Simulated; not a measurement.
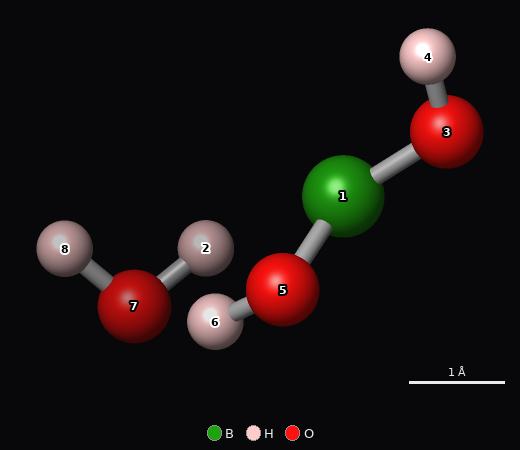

Fig. 1: The input geometry (ball-and-stick view, seen at a tilt; atoms are numbered from 1 in the order of the input).

Molecular dynamics, with input and output: BH₄O₃ (part 1 of 4)

- system: BH₄O₃, multiplicity 2
- method: UKS PBE-D4/6-31G*

It belongs to a series of runs on one base structure; here: dynamics from the highest image of the converged band. Figures and captions count atoms from 1; the log counts them from 0 in places.

### Input file
```yaml
crystal:
  periodic: [false, false, false]
  atoms:
    - { symbol: B, position_ang: [0.417518, -0.173323, -0.210493] }
    - { symbol: H, position_ang: [-0.182058, 0.338672, 1.975068] }
    - { symbol: O, position_ang: [1.331038, -0.127539, -1.232197] }
    - { symbol: H, position_ang: [1.821539, -0.957775, -1.378131] }
    - { symbol: O, position_ang: [-0.880994, -0.533366, -0.317896] }
    - { symbol: H, position_ang: [-1.296897, -0.401906, 0.583549] }
    - { symbol: O, position_ang: [-1.070015, 0.050235, 2.319965] }
    - { symbol: H, position_ang: [-0.864431, -0.794697, 2.770836] }
magnetization:
  spin_polarized: true
  initial_magnetization: 1
basis:
  gaussian: { orbitals: "6-31G*" }
hamiltonian:
  xc: pbe
  dispersion: d4
md:
  timestep: 0.5
  n_steps: 200
  ensemble: nve
  temperature: 300.0
  initial_velocities: maxwell_boltzmann
  seed: 4187
```

Command:
```bash
dft run input.yaml --threads 2 --pin off --max-ram 3072MiB --backend cpu --events-out ev --progress --plain --runs-dir out
```

### What the program printed
```
Engine: dft, x86_64-unknown-linux-gnu
Functional definition: PBE
  parameter kappa = 0.804
  parameter beta = 0.06672455060314922
  exchange = pbe_x(kappa = kappa, mu = beta*pi^2/3)
  correlation = pbe_c(beta = beta)
734 factors; their error is unknown
mean field evaluation 1: about -6863.9754 eV, gradient 5.7e1 eV
mean field evaluation 2: about -6828.8794 eV, gradient 1.1e2 eV
mean field evaluation 4: about -6874.5856 eV, gradient 6.9e0 eV
mean field evaluation 8: about -6874.7529 eV, gradient 3.0e-2 eV
mean field evaluation 16: about -6874.7145 eV, gradient 3.5e-5 eV
mean field -6874.71454197 eV, -252.6410995684 hartree, gradient 3.5e-5 eV, S^2 0.752212; 0 other end points of the search recorded, 0 dependent functions left out
the calculation of the forces begins
reference -6874.71456446 eV, -252.6411003950 hartree; 17, 16 occupied and 51, 52 virtual orbitals, 734 factors
md step     0: t =     0.00 fs  T =   300.0 K  F+E_penalty+E_count = -6874.80278314 eV  E_kin = 0.232668 eV  conserved = -6874.57011514 eV  (27 SCF iters)
these checks for a lower state are left out or cut short: starts, cluster_reference, orbital_swaps, neighbouring_geometries, increment
734 factors; their error is unknown
mean field -6874.70673321 eV, -252.6408126019 hartree, gradient 1.9e-5 eV, S^2 0.752208; 0 other end points of the search recorded, 0 dependent functions left out
the calculation of the forces begins
reference -6874.70675573 eV, -252.6408134293 hartree; 17, 16 occupied and 51, 52 virtual orbitals, 734 factors
md step     1: t =     0.50 fs  T =   290.1 K  F+E_penalty+E_count = -6874.79499403 eV  E_kin = 0.225020 eV  conserved = -6874.56997393 eV  (30 SCF iters, 3 dispersion substeps)
[... from here on the SCF iterations and repeated set-up lines of each step are left out, up to the last step ...]
md step     2: t =     1.00 fs  T =   265.4 K  F+E_penalty+E_count = -6874.77525113 eV  E_kin = 0.205845 eV  conserved = -6874.56940641 eV  (30 SCF iters, 3 dispersion substeps)
md step     3: t =     1.50 fs  T =   237.0 K  F+E_penalty+E_count = -6874.75251208 eV  E_kin = 0.183828 eV  conserved = -6874.56868388 eV  (30 SCF iters, 3 dispersion substeps)
md step     4: t =     2.00 fs  T =   218.6 K  F+E_penalty+E_count = -6874.73779646 eV  E_kin = 0.169513 eV  conserved = -6874.56828310 eV  (30 SCF iters, 3 dispersion substeps)
md step     5: t =     2.50 fs  T =   217.4 K  F+E_penalty+E_count = -6874.73713360 eV  E_kin = 0.168637 eV  conserved = -6874.56849626 eV  (30 SCF iters, 3 dispersion substeps)
md step     6: t =     3.00 fs  T =   229.8 K  F+E_penalty+E_count = -6874.74733984 eV  E_kin = 0.178196 eV  conserved = -6874.56914416 eV  (32 SCF iters, 3 dispersion substeps)
md step     7: t =     3.50 fs  T =   243.5 K  F+E_penalty+E_count = -6874.75859457 eV  E_kin = 0.188835 eV  conserved = -6874.56975989 eV  (32 SCF iters, 3 dispersion substeps)
md step     8: t =     4.00 fs  T =   246.6 K  F+E_penalty+E_count = -6874.76128522 eV  E_kin = 0.191284 eV  conserved = -6874.57000076 eV  (32 SCF iters, 3 dispersion substeps)
md step     9: t =     4.50 fs  T =   234.0 K  F+E_penalty+E_count = -6874.75128950 eV  E_kin = 0.181460 eV  conserved = -6874.56982957 eV  (32 SCF iters, 3 dispersion substeps)
md step    10: t =     5.00 fs  T =   208.1 K  F+E_penalty+E_count = -6874.73083598 eV  E_kin = 0.161425 eV  conserved = -6874.56941121 eV  (32 SCF iters, 3 dispersion substeps)
md step    11: t =     5.50 fs  T =   176.9 K  F+E_penalty+E_count = -6874.70617959 eV  E_kin = 0.137232 eV  conserved = -6874.56894729 eV  (31 SCF iters, 3 dispersion substeps)
md step    12: t =     6.00 fs  T =   149.5 K  F+E_penalty+E_count = -6874.68450021 eV  E_kin = 0.115912 eV  conserved = -6874.56858774 eV  (31 SCF iters, 3 dispersion substeps)
md step    13: t =     6.50 fs  T =   132.9 K  F+E_penalty+E_count = -6874.67146234 eV  E_kin = 0.103045 eV  conserved = -6874.56841774 eV  (31 SCF iters, 3 dispersion substeps)
md step    14: t =     7.00 fs  T =   130.6 K  F+E_penalty+E_count = -6874.66976330 eV  E_kin = 0.101291 eV  conserved = -6874.56847225 eV  (30 SCF iters, 3 dispersion substeps)
md step    15: t =     7.50 fs  T =   141.6 K  F+E_penalty+E_count = -6874.67852831 eV  E_kin = 0.109784 eV  conserved = -6874.56874453 eV  (31 SCF iters, 3 dispersion substeps)
md step    16: t =     8.00 fs  T =   160.2 K  F+E_penalty+E_count = -6874.69345255 eV  E_kin = 0.124276 eV  conserved = -6874.56917676 eV  (32 SCF iters, 3 dispersion substeps)
md step    17: t =     8.50 fs  T =   178.2 K  F+E_penalty+E_count = -6874.70782175 eV  E_kin = 0.138182 eV  conserved = -6874.56963959 eV  (30 SCF iters, 3 dispersion substeps)
md step    18: t =     9.00 fs  T =   186.6 K  F+E_penalty+E_count = -6874.71466024 eV  E_kin = 0.144730 eV  conserved = -6874.56992977 eV  (31 SCF iters, 3 dispersion substeps)
md step    19: t =     9.50 fs  T =   180.6 K  F+E_penalty+E_count = -6874.70991346 eV  E_kin = 0.140075 eV  conserved = -6874.56983822 eV  (31 SCF iters, 3 dispersion substeps)
md step    20: t =    10.00 fs  T =   162.7 K  F+E_penalty+E_count = -6874.69549746 eV  E_kin = 0.126183 eV  conserved = -6874.56931488 eV  (32 SCF iters, 3 dispersion substeps)
md step    21: t =    10.50 fs  T =   143.3 K  F+E_penalty+E_count = -6874.67975129 eV  E_kin = 0.111128 eV  conserved = -6874.56862324 eV  (32 SCF iters, 3 dispersion substeps)
md step    22: t =    11.00 fs  T =   135.4 K  F+E_penalty+E_count = -6874.67326302 eV  E_kin = 0.105022 eV  conserved = -6874.56824111 eV  (32 SCF iters, 3 dispersion substeps)
md step    23: t =    11.50 fs  T =   146.1 K  F+E_penalty+E_count = -6874.68179582 eV  E_kin = 0.113336 eV  conserved = -6874.56845989 eV  (32 SCF iters, 3 dispersion substeps)
md step    24: t =    12.00 fs  T =   171.5 K  F+E_penalty+E_count = -6874.70207167 eV  E_kin = 0.132975 eV  conserved = -6874.56909668 eV  (31 SCF iters, 3 dispersion substeps)
md step    25: t =    12.50 fs  T =   199.5 K  F+E_penalty+E_count = -6874.72439002 eV  E_kin = 0.154697 eV  conserved = -6874.56969299 eV  (30 SCF iters, 3 dispersion substeps)
md step    26: t =    13.00 fs  T =   218.5 K  F+E_penalty+E_count = -6874.73935432 eV  E_kin = 0.169425 eV  conserved = -6874.56992901 eV  (30 SCF iters, 3 dispersion substeps)
md step    27: t =    13.50 fs  T =   223.1 K  F+E_penalty+E_count = -6874.74283409 eV  E_kin = 0.173047 eV  conserved = -6874.56978713 eV  (30 SCF iters, 3 dispersion substeps)
md step    28: t =    14.00 fs  T =   215.5 K  F+E_penalty+E_count = -6874.73654636 eV  E_kin = 0.167114 eV  conserved = -6874.56943216 eV  (30 SCF iters, 3 dispersion substeps)
md step    29: t =    14.50 fs  T =   202.0 K  F+E_penalty+E_count = -6874.72573466 eV  E_kin = 0.156689 eV  conserved = -6874.56904598 eV  (31 SCF iters, 3 dispersion substeps)
md step    30: t =    15.00 fs  T =   190.3 K  F+E_penalty+E_count = -6874.71636434 eV  E_kin = 0.147614 eV  conserved = -6874.56875061 eV  (33 SCF iters, 3 dispersion substeps)
md step    31: t =    15.50 fs  T =   186.3 K  F+E_penalty+E_count = -6874.71310969 eV  E_kin = 0.144503 eV  conserved = -6874.56860665 eV  (32 SCF iters, 3 dispersion substeps)
md step    32: t =    16.00 fs  T =   193.0 K  F+E_penalty+E_count = -6874.71828111 eV  E_kin = 0.149646 eV  conserved = -6874.56863496 eV  (32 SCF iters, 3 dispersion substeps)
md step    33: t =    16.50 fs  T =   209.7 K  F+E_penalty+E_count = -6874.73142959 eV  E_kin = 0.162601 eV  conserved = -6874.56882907 eV  (31 SCF iters, 3 dispersion substeps)
md step    34: t =    17.00 fs  T =   232.5 K  F+E_penalty+E_count = -6874.74945692 eV  E_kin = 0.180307 eV  conserved = -6874.56914964 eV  (31 SCF iters, 3 dispersion substeps)
md step    35: t =    17.50 fs  T =   255.0 K  F+E_penalty+E_count = -6874.76730376 eV  E_kin = 0.197796 eV  conserved = -6874.56950742 eV  (31 SCF iters, 3 dispersion substeps)
md step    36: t =    18.00 fs  T =   270.4 K  F+E_penalty+E_count = -6874.77943112 eV  E_kin = 0.209675 eV  conserved = -6874.56975634 eV  (31 SCF iters, 3 dispersion substeps)
md step    37: t =    18.50 fs  T =   273.8 K  F+E_penalty+E_count = -6874.78211458 eV  E_kin = 0.212381 eV  conserved = -6874.56973399 eV  (29 SCF iters, 3 dispersion substeps)
md step    38: t =    19.00 fs  T =   266.2 K  F+E_penalty+E_count = -6874.77584970 eV  E_kin = 0.206477 eV  conserved = -6874.56937266 eV  (30 SCF iters, 3 dispersion substeps)
md step    39: t =    19.50 fs  T =   254.5 K  F+E_penalty+E_count = -6874.76619407 eV  E_kin = 0.197369 eV  conserved = -6874.56882463 eV  (30 SCF iters, 3 dispersion substeps)
md step    40: t =    20.00 fs  T =   248.7 K  F+E_penalty+E_count = -6874.76134953 eV  E_kin = 0.192911 eV  conserved = -6874.56843834 eV  (30 SCF iters, 3 dispersion substeps)
md step    41: t =    20.50 fs  T =   256.0 K  F+E_penalty+E_count = -6874.76703410 eV  E_kin = 0.198535 eV  conserved = -6874.56849958 eV  (30 SCF iters, 3 dispersion substeps)
md step    42: t =    21.00 fs  T =   275.2 K  F+E_penalty+E_count = -6874.78238724 eV  E_kin = 0.213424 eV  conserved = -6874.56896314 eV  (30 SCF iters, 3 dispersion substeps)
md step    43: t =    21.50 fs  T =   298.0 K  F+E_penalty+E_count = -6874.80061828 eV  E_kin = 0.231119 eV  conserved = -6874.56949884 eV  (31 SCF iters, 3 dispersion substeps)
md step    44: t =    22.00 fs  T =   314.6 K  F+E_penalty+E_count = -6874.81376015 eV  E_kin = 0.243967 eV  conserved = -6874.56979281 eV  (30 SCF iters, 3 dispersion substeps)
md step    45: t =    22.50 fs  T =   319.2 K  F+E_penalty+E_count = -6874.81733146 eV  E_kin = 0.247577 eV  conserved = -6874.56975455 eV  (31 SCF iters, 3 dispersion substeps)
md step    46: t =    23.00 fs  T =   312.5 K  F+E_penalty+E_count = -6874.81184925 eV  E_kin = 0.242363 eV  conserved = -6874.56948667 eV  (30 SCF iters, 3 dispersion substeps)
md step    47: t =    23.50 fs  T =   299.5 K  F+E_penalty+E_count = -6874.80143964 eV  E_kin = 0.232291 eV  conserved = -6874.56914888 eV  (30 SCF iters, 3 dispersion substeps)
md step    48: t =    24.00 fs  T =   287.0 K  F+E_penalty+E_count = -6874.79145040 eV  E_kin = 0.222589 eV  conserved = -6874.56886177 eV  (30 SCF iters, 3 dispersion substeps)
md step    49: t =    24.50 fs  T =   280.9 K  F+E_penalty+E_count = -6874.78653987 eV  E_kin = 0.217857 eV  conserved = -6874.56868291 eV  (30 SCF iters, 3 dispersion substeps)
md step    50: t =    25.00 fs  T =   285.0 K  F+E_penalty+E_count = -6874.78968658 eV  E_kin = 0.221062 eV  conserved = -6874.56862445 eV  (30 SCF iters, 3 dispersion substeps)
md step    51: t =    25.50 fs  T =   300.7 K  F+E_penalty+E_count = -6874.80191438 eV  E_kin = 0.233236 eV  conserved = -6874.56867861 eV  (30 SCF iters, 3 dispersion substeps)
md step    52: t =    26.00 fs  T =   326.9 K  F+E_penalty+E_count = -6874.82237439 eV  E_kin = 0.253543 eV  conserved = -6874.56883133 eV  (30 SCF iters, 3 dispersion substeps)
md step    53: t =    26.50 fs  T =   360.4 K  F+E_penalty+E_count = -6874.84856834 eV  E_kin = 0.279506 eV  conserved = -6874.56906253 eV  (30 SCF iters, 3 dispersion substeps)
md step    54: t =    27.00 fs  T =   396.3 K  F+E_penalty+E_count = -6874.87671202 eV  E_kin = 0.307379 eV  conserved = -6874.56933260 eV  (30 SCF iters, 3 dispersion substeps)
md step    55: t =    27.50 fs  T =   429.2 K  F+E_penalty+E_count = -6874.90241652 eV  E_kin = 0.332849 eV  conserved = -6874.56956784 eV  (30 SCF iters, 3 dispersion substeps)
md step    56: t =    28.00 fs  T =   454.1 K  F+E_penalty+E_count = -6874.92187208 eV  E_kin = 0.352208 eV  conserved = -6874.56966448 eV  (30 SCF iters, 3 dispersion substeps)
md step    57: t =    28.50 fs  T =   469.2 K  F+E_penalty+E_count = -6874.93343468 eV  E_kin = 0.363903 eV  conserved = -6874.56953183 eV  (29 SCF iters, 3 dispersion substeps)
md step    58: t =    29.00 fs  T =   476.7 K  F+E_penalty+E_count = -6874.93892486 eV  E_kin = 0.369747 eV  conserved = -6874.56917767 eV  (30 SCF iters, 3 dispersion substeps)
md step    59: t =    29.50 fs  T =   483.1 K  F+E_penalty+E_count = -6874.94341364 eV  E_kin = 0.374642 eV  conserved = -6874.56877159 eV  (30 SCF iters, 3 dispersion substeps)
md step    60: t =    30.00 fs  T =   495.3 K  F+E_penalty+E_count = -6874.95268539 eV  E_kin = 0.384105 eV  conserved = -6874.56858016 eV  (30 SCF iters, 3 dispersion substeps)
md step    61: t =    30.50 fs  T =   516.6 K  F+E_penalty+E_count = -6874.96941218 eV  E_kin = 0.400647 eV  conserved = -6874.56876509 eV  (30 SCF iters, 3 dispersion substeps)
md step    62: t =    31.00 fs  T =   543.7 K  F+E_penalty+E_count = -6874.99089034 eV  E_kin = 0.421659 eV  conserved = -6874.56923120 eV  (30 SCF iters, 3 dispersion substeps)
md step    63: t =    31.50 fs  T =   568.3 K  F+E_penalty+E_count = -6875.01041609 eV  E_kin = 0.440713 eV  conserved = -6874.56970326 eV  (30 SCF iters, 3 dispersion substeps)
md step    64: t =    32.00 fs  T =   581.9 K  F+E_penalty+E_count = -6875.02123858 eV  E_kin = 0.451295 eV  conserved = -6874.56994396 eV  (30 SCF iters, 3 dispersion substeps)
md step    65: t =    32.50 fs  T =   580.4 K  F+E_penalty+E_count = -6875.02004170 eV  E_kin = 0.450152 eV  conserved = -6874.56988937 eV  (30 SCF iters, 3 dispersion substeps)
md step    66: t =    33.00 fs  T =   565.2 K  F+E_penalty+E_count = -6875.00795728 eV  E_kin = 0.438332 eV  conserved = -6874.56962530 eV  (30 SCF iters, 3 dispersion substeps)
md step    67: t =    33.50 fs  T =   541.6 K  F+E_penalty+E_count = -6874.98933793 eV  E_kin = 0.420047 eV  conserved = -6874.56929119 eV  (30 SCF iters, 3 dispersion substeps)
md step    68: t =    34.00 fs  T =   516.6 K  F+E_penalty+E_count = -6874.96964364 eV  E_kin = 0.400639 eV  conserved = -6874.56900479 eV  (31 SCF iters, 3 dispersion substeps)
md step    69: t =    34.50 fs  T =   496.1 K  F+E_penalty+E_count = -6874.95359296 eV  E_kin = 0.384761 eV  conserved = -6874.56883212 eV  (30 SCF iters, 3 dispersion substeps)
md step    70: t =    35.00 fs  T =   483.9 K  F+E_penalty+E_count = -6874.94407575 eV  E_kin = 0.375284 eV  conserved = -6874.56879204 eV  (30 SCF iters, 3 dispersion substeps)
md step    71: t =    35.50 fs  T =   480.8 K  F+E_penalty+E_count = -6874.94180140 eV  E_kin = 0.372926 eV  conserved = -6874.56887500 eV  (31 SCF iters, 3 dispersion substeps)
md step    72: t =    36.00 fs  T =   485.3 K  F+E_penalty+E_count = -6874.94542086 eV  E_kin = 0.376361 eV  conserved = -6874.56905985 eV  (30 SCF iters, 3 dispersion substeps)
md step    73: t =    36.50 fs  T =   493.3 K  F+E_penalty+E_count = -6874.95187564 eV  E_kin = 0.382558 eV  conserved = -6874.56931755 eV  (31 SCF iters, 3 dispersion substeps)
md step    74: t =    37.00 fs  T =   499.4 K  F+E_penalty+E_count = -6874.95691351 eV  E_kin = 0.387314 eV  conserved = -6874.56959957 eV  (29 SCF iters, 3 dispersion substeps)
md step    75: t =    37.50 fs  T =   497.9 K  F+E_penalty+E_count = -6874.95593212 eV  E_kin = 0.386113 eV  conserved = -6874.56981950 eV  (30 SCF iters, 3 dispersion substeps)
md step    76: t =    38.00 fs  T =   484.2 K  F+E_penalty+E_count = -6874.94537697 eV  E_kin = 0.375520 eV  conserved = -6874.56985658 eV  (30 SCF iters, 3 dispersion substeps)
md step    77: t =    38.50 fs  T =   457.7 K  F+E_penalty+E_count = -6874.92458293 eV  E_kin = 0.354972 eV  conserved = -6874.56961129 eV  (30 SCF iters, 3 dispersion substeps)
md step    78: t =    39.00 fs  T =   423.0 K  F+E_penalty+E_count = -6874.89717246 eV  E_kin = 0.328057 eV  conserved = -6874.56911564 eV  (30 SCF iters, 3 dispersion substeps)
md step    79: t =    39.50 fs  T =   389.2 K  F+E_penalty+E_count = -6874.87043536 eV  E_kin = 0.301832 eV  conserved = -6874.56860300 eV  (30 SCF iters, 3 dispersion substeps)
md step    80: t =    40.00 fs  T =   365.4 K  F+E_penalty+E_count = -6874.85182400 eV  E_kin = 0.283427 eV  conserved = -6874.56839726 eV  (29 SCF iters, 3 dispersion substeps)
md step    81: t =    40.50 fs  T =   355.4 K  F+E_penalty+E_count = -6874.84428037 eV  E_kin = 0.275636 eV  conserved = -6874.56864427 eV  (30 SCF iters, 3 dispersion substeps)
md step    82: t =    41.00 fs  T =   354.6 K  F+E_penalty+E_count = -6874.84417118 eV  E_kin = 0.275008 eV  conserved = -6874.56916360 eV  (30 SCF iters, 3 dispersion substeps)
md step    83: t =    41.50 fs  T =   353.6 K  F+E_penalty+E_count = -6874.84386048 eV  E_kin = 0.274251 eV  conserved = -6874.56960982 eV  (30 SCF iters, 3 dispersion substeps)
md step    84: t =    42.00 fs  T =   344.2 K  F+E_penalty+E_count = -6874.83671178 eV  E_kin = 0.266962 eV  conserved = -6874.56974936 eV  (31 SCF iters, 3 dispersion substeps)
md step    85: t =    42.50 fs  T =   323.7 K  F+E_penalty+E_count = -6874.82060769 eV  E_kin = 0.251034 eV  conserved = -6874.56957399 eV  (30 SCF iters, 3 dispersion substeps)
md step    86: t =    43.00 fs  T =   295.3 K  F+E_penalty+E_count = -6874.79821881 eV  E_kin = 0.228994 eV  conserved = -6874.56922470 eV  (30 SCF iters, 3 dispersion substeps)
md step    87: t =    43.50 fs  T =   265.7 K  F+E_penalty+E_count = -6874.77496616 eV  E_kin = 0.206097 eV  conserved = -6874.56886915 eV  (30 SCF iters, 3 dispersion substeps)
md step    88: t =    44.00 fs  T =   242.2 K  F+E_penalty+E_count = -6874.75645793 eV  E_kin = 0.187831 eV  conserved = -6874.56862671 eV  (31 SCF iters, 3 dispersion substeps)
md step    89: t =    44.50 fs  T =   229.6 K  F+E_penalty+E_count = -6874.74658138 eV  E_kin = 0.178030 eV  conserved = -6874.56855104 eV  (30 SCF iters, 3 dispersion substeps)
md step    90: t =    45.00 fs  T =   229.4 K  F+E_penalty+E_count = -6874.74658705 eV  E_kin = 0.177942 eV  conserved = -6874.56864547 eV  (31 SCF iters, 3 dispersion substeps)
md step    91: t =    45.50 fs  T =   240.0 K  F+E_penalty+E_count = -6874.75498639 eV  E_kin = 0.186101 eV  conserved = -6874.56888537 eV  (31 SCF iters, 3 dispersion substeps)
md step    92: t =    46.00 fs  T =   256.2 K  F+E_penalty+E_count = -6874.76794901 eV  E_kin = 0.198720 eV  conserved = -6874.56922863 eV  (31 SCF iters, 3 dispersion substeps)
md step    93: t =    46.50 fs  T =   271.3 K  F+E_penalty+E_count = -6874.78004042 eV  E_kin = 0.210434 eV  conserved = -6874.56960684 eV  (31 SCF iters, 3 dispersion substeps)
md step    94: t =    47.00 fs  T =   277.9 K  F+E_penalty+E_count = -6874.78541107 eV  E_kin = 0.215505 eV  conserved = -6874.56990636 eV  (31 SCF iters, 3 dispersion substeps)
md step    95: t =    47.50 fs  T =   270.4 K  F+E_penalty+E_count = -6874.77965527 eV  E_kin = 0.209681 eV  conserved = -6874.56997378 eV  (31 SCF iters, 3 dispersion substeps)
md step    96: t =    48.00 fs  T =   248.2 K  F+E_penalty+E_count = -6874.76214815 eV  E_kin = 0.192457 eV  conserved = -6874.56969095 eV  (30 SCF iters, 3 dispersion substeps)
md step    97: t =    48.50 fs  T =   217.3 K  F+E_penalty+E_count = -6874.73764859 eV  E_kin = 0.168532 eV  conserved = -6874.56911708 eV  (30 SCF iters, 3 dispersion substeps)
md step    98: t =    49.00 fs  T =   189.0 K  F+E_penalty+E_count = -6874.71513664 eV  E_kin = 0.146573 eV  conserved = -6874.56856385 eV  (30 SCF iters, 3 dispersion substeps)
md step    99: t =    49.50 fs  T =   173.6 K  F+E_penalty+E_count = -6874.70303079 eV  E_kin = 0.134611 eV  conserved = -6874.56841994 eV  (31 SCF iters, 3 dispersion substeps)
```

Timing: a run of the PBE-D4/6-31G* dynamics calculation behind this (8 atoms in its input) took 2.1 min of wall time on 2 threads of Intel Xeon 6975P-C (Granite Rapids), with a peak memory of 0.15 GiB. The host was shared, so the time is rough. The program was a development build.
